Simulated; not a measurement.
# Bands of MoWSe₄ along high-symmetry lines

Two layers of MoWSe₄; a = 3.281 Å in the plane. The bands below were calculated with the PBE functional (a plane-wave cutoff of 420 eV and 6 × 6 × 1 k-points). Dots are the computed points. Zero is the top of the valence band.

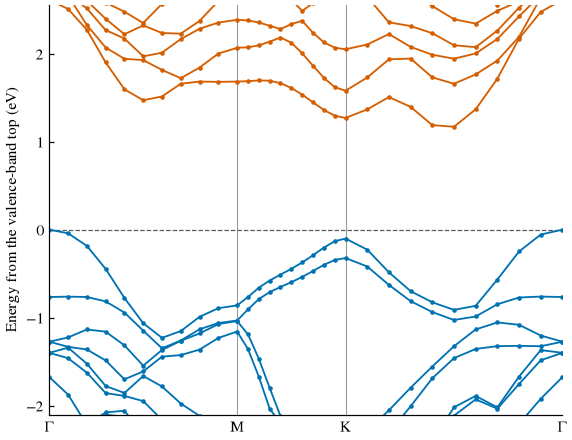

On the lines shown, the highest filled state is at Γ, the lowest empty one between K and Γ (about 50 % of the way from K). That makes an indirect gap of 1.17 eV. Vertical transitions start at 1.37 eV, at K. PBE as a rule gives too small a gap, so the measured one is probably larger. Spin–orbit coupling is left out.

Measured cost: 6.4 s on 1 × NVIDIA H100 80GB HBM3 (shared by up to 6 runs) with 2 threads of AMD EPYC 7R13 (Zen 3), shared host (SCF and bands, PBE, MoWSe4, 6 atoms, k-mesh 6×6×1, cutoff 420 eV).
